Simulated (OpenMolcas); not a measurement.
**Run report: SnCl4, single-point calculation (part 1 of 2)**

The run: single-point calculation of SnCl4, SMILES [Cl][Sn]([Cl])([Cl])[Cl]. Method and program: CASPT2/ANO-RCC-VDZ, DKH2 (OpenMolcas 26.06).

The geometry comes from this level: PBE0-D4/def2-TZVP.

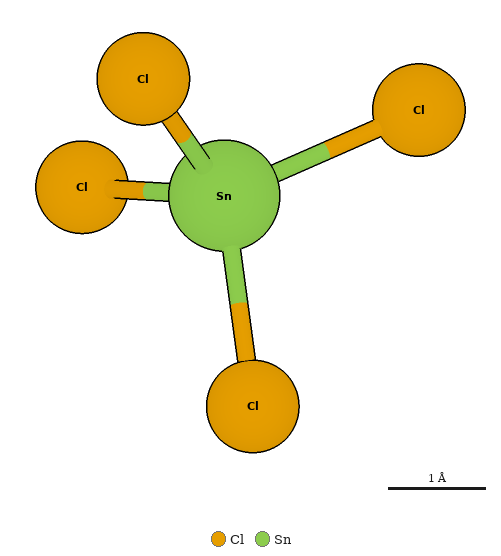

**Figure 1.** The structure (ball-and-stick view, seen at a tilt). Sticks mark near contacts. Bond lengths as drawn: Cl–Sn 2.29 Å.

**Input file**
```
* Cl4Sn CASPT2
&gateway
basisset
Cl.ANO-RCC-VDZ....
Cl1 -1.096620 -0.161700 2.000940 angstrom
Cl3 1.898840 -1.273760 0.066050 angstrom
Cl4 -1.361990 -0.748170 -1.678550 angstrom
Cl5 0.559780 2.183620 -0.388420 angstrom
End of Basis
basisset
Sn.ANO-RCC-VDZ....
Sn2 -0.000010 0.000000 -0.000030 angstrom
End of Basis
ricd
&seward
relativistic=R02E00
&rasscf
fileorb=$CurrDir/step2.RasOrb
spin=1
nactel=2 0 0
inactive=58
ras2=2
orblisting=Nothing
orbappear=Compact
&caspt2
ipea=0
imaginary=0.3
```

Command:
```bash
export MOLCAS_MEM=1860
pymolcas step3.input > step3.log
```

**Log**
```
--- Start Module: gateway ---

                                              &GATEWAY

                       available to each process: 1.9 GB of memory, 1 thread

++    Symmetry information:
      ---------------------

                    Character Table for C1

                             E
                    a        1  x, y, xy, Rz, z, xz, Ry, yz, Rx, I
--

++    Basis set information:
      ----------------------

      Basis set label: CL.ANO-RCC...4S3P.

      Electronic valence basis set:
      ------------------
      Associated Effective Charge  17.000000 au
      Associated Actual Charge     17.000000 au
      Nuclear Model: Point charge

      Shell  nPrim  nBasis  Cartesian Spherical Contaminant
         s      17       4        X
         p      12       3        X

      Basis set label: SN.ANO-RCC...6S5P2D.

      Electronic valence basis set:
      ------------------
      Associated Effective Charge  50.000000 au
      Associated Actual Charge     50.000000 au
      Nuclear Model: Point charge

      Shell  nPrim  nBasis  Cartesian Spherical Contaminant
         s      22       6        X
         p      19       5        X
         d      13       2                 X
--

++    Molecular structure info:
      -------------------------

                    ************************************************
                    **** Cartesian Coordinates / bohr, angstrom ****
                    ************************************************

     Center  Label                x              y              z                     x              y              z
        1      CL1             -2.072311      -0.305569       3.781229             -1.096620      -0.161700       2.000940
        2      CL3              3.588288      -2.407058       0.124816              1.898840      -1.273760       0.066050
        3      CL4             -2.573788      -1.413836      -3.172000             -1.361990      -0.748170      -1.678550
        4      CL5              1.057831       4.126444      -0.734007              0.559780       2.183620      -0.388420
        5      SN2             -0.000019       0.000000      -0.000057             -0.000010       0.000000      -0.000030

                    ***************************************
                    *    InterNuclear Distances / bohr    *
                    ***************************************

               1 CL1           2 CL3           3 CL4           4 CL5           5 SN2
    1 CL1      0.000000
    2 CL3      7.058894        0.000000
    3 CL4      7.058833        7.058800        0.000000
    4 CL5      7.058887        7.058855        7.058836        0.000000
    5 SN2      4.322718        4.322668        4.322551        4.322646        0.000000

                    *******************************************
                    *    InterNuclear Distances / angstrom    *
                    *******************************************

               1 CL1           2 CL3           3 CL4           4 CL5           5 SN2
    1 CL1      0.000000
    2 CL3      3.735406        0.000000
    3 CL4      3.735373        3.735356        0.000000
    4 CL5      3.735402        3.735385        3.735375        0.000000
    5 SN2      2.287484        2.287458        2.287395        2.287446        0.000000
--

            Nuclear Potential Energy           1032.20438588 au

--- Stop Module: gateway /rc=_RC_ALL_IS_WELL_ ---
--- Module gateway spent 7 seconds ---

--- Start Module: seward ---

                                              &SEWARD

                       available to each process: 1.9 GB of memory, 1 thread

               SEWARD will generate:
                  Multipole Moment integrals up to order  2
                  Kinetic Energy integrals
                  Nuclear Attraction integrals (point charge)
                  One-Electron Hamiltonian integrals
                  Velocity integrals
                  Relativistic Douglas-Kroll-Hess integrals:
                    - Parametrization         : EXP
                    - DKH order of Hamiltonian: 2
                    - DKH order of Properties : 0
                         - multipole moment operators
                         - electric potential operators
                         - contact operators
                  Orbital angular momentum around ( -0.0000  -0.0000  -0.0000 )
                  Velocity quadrupole around ( -0.0000  -0.0000  -0.0000 )
                  Atomic mean-field integrals
                  RI decomposed two-electron repulsion integrals stored Cholesky style
                   - acCD auxiliary basis
                   - CD Threshold:   1.00E-04

                   Integrals are discarded if absolute value <: 1.00E-14
                   Integral cutoff threshold is set to       <: 1.00E-16

            Nuclear Potential Energy           1032.20438588 au

      Basis set specifications :
      Symmetry species         a
      Basis functions           83

--- Stop Module: seward /rc=_RC_ALL_IS_WELL_ ---
--- Module seward spent 4 seconds ---

--- Start Module: rasscf ---

                                              &RASSCF

                       available to each process: 1.9 GB of memory, 1 thread

      Header of the ONEINT file:
      --------------------------

      OrdInt status: non-squared

      Cartesian coordinates in angstrom:
      -----------------------------------------------------
      No.  Label        X            Y            Z
      -----------------------------------------------------
       1   CL1       -1.09662000  -0.16170000   2.00094000
       2   CL3        1.89884000  -1.27376000   0.06605000
       3   CL4       -1.36199000  -0.74817000  -1.67855000
       4   CL5        0.55978000   2.18362000  -0.38842000
       5   SN2       -0.00001000   0.00000000  -0.00003000
      -----------------------------------------------------
      Nuclear repulsion energy = 1032.20438588

++    Wave function specifications:
      -----------------------------

      Number of closed shell electrons         116
      Number of electrons in active shells       2
      Max number of holes in RAS1 space          0
      Max nr of electrons in RAS3 space          0
      Number of inactive orbitals               58
      Number of active orbitals                  2
      Number of secondary orbitals              23
      Spin quantum number                      0.0
      State symmetry                             1
--

++    Orbital specifications:
      -----------------------

      Symmetry species                           1
                                                 a
      Frozen orbitals                            0
      Inactive orbitals                         58
      Active orbitals                            2
      RAS1 orbitals                              0
      RAS2 orbitals                              2
      RAS3 orbitals                              0
      Secondary orbitals                        23
      Deleted orbitals                           0
      Number of basis functions                 83
--

++    CI expansion specifications:
      ----------------------------

      Number of CSFs                             3
      Number of spin combinations                3
      Number of determinants                     4
      Number of root(s) required                 1
      Root chosen for geometry opt.              1
      CI root used                               1

      highest root included in the CI            1
      max. size of the explicit Hamiltonian      3
--

++    Optimization specifications:
      ----------------------------

      RASSCF algorithm: LK RI/DF
      Maximum number of macro iterations       200
      Maximum number of SX iterations          100
      Threshold for RASSCF energy            1.000E-08
      Threshold for max MO rotation          1.000E-01
      Threshold for max BLB element          1.000E-04
      Level shift parameter                  5.000E-01
      Make Quasi-Newton update
--

      The MO-coefficients are taken from the file:
      step2.RasOrb
      Title: RASSCF average (pseudo-natural) orbitals

      Total molecular charge    0.00

      ************************************************************************************************************************
      *                                            Wave function control section                                             *
      ************************************************************************************************************************

                                         RASSCF iterations: Energy and convergence statistics
                                         ----------------------------------------------------

          iter iter root      energy       change     param      element    value   shift minimum  type update hh:mm:ss
 Nr of preliminary CI iterations:   1
      Total energies have been shifted. Add                -8000.00 au
        1   1    3    1   -16.21332092    0.00E+00  -3.42E-06   47  80 1  8.60E-07   0.00   0.00    SX    NO    0:00:00
        2   1    2    1   -16.21332092   -3.38E-10  -1.51E-06   48  60 1 -2.50E-07   0.00   0.00    SX    NO    0:00:00
        3   1    2    1   -16.21332092    2.07E-10  -7.72E-07   47  80 1  1.51E-07   0.00   0.00    SX    NO    0:00:00
        4   1    2    1   -16.21332092    2.73E-11  -4.92E-07   48  60 1 -7.64E-08   0.00   0.00    SX    NO    0:00:00
      Convergence after  4 iterations
        5   1    2    1   -16.21332092   -1.09E-11  -4.92E-07   47  80 1  3.27E-08   0.00   0.00    SX    NO    0:00:00

      ************************************************************************************************************************
                                                      Wave function printout:
                       occupation of active orbitals, and spin coupling of open shells (u,d: Spin up or down)
      ************************************************************************************************************************

      Note: transformation to natural orbitals
      has been made, which may change the order of the CSFs.

      printout of CI-coefficients larger than  0.05 for root  1
      energy=   -8016.213321
      conf/sym  11     Coeff  Weight
             1  20   0.99365 0.98734
             3  02  -0.11252 0.01266

      Natural orbitals and occupation numbers for root  1
      sym 1:   1.974679   0.025321
```

The OpenMolcas run behind this (5 atoms in its input) took 17 s on one thread of AMD EPYC 7R43 (Zen 3). The host was shared with other jobs.
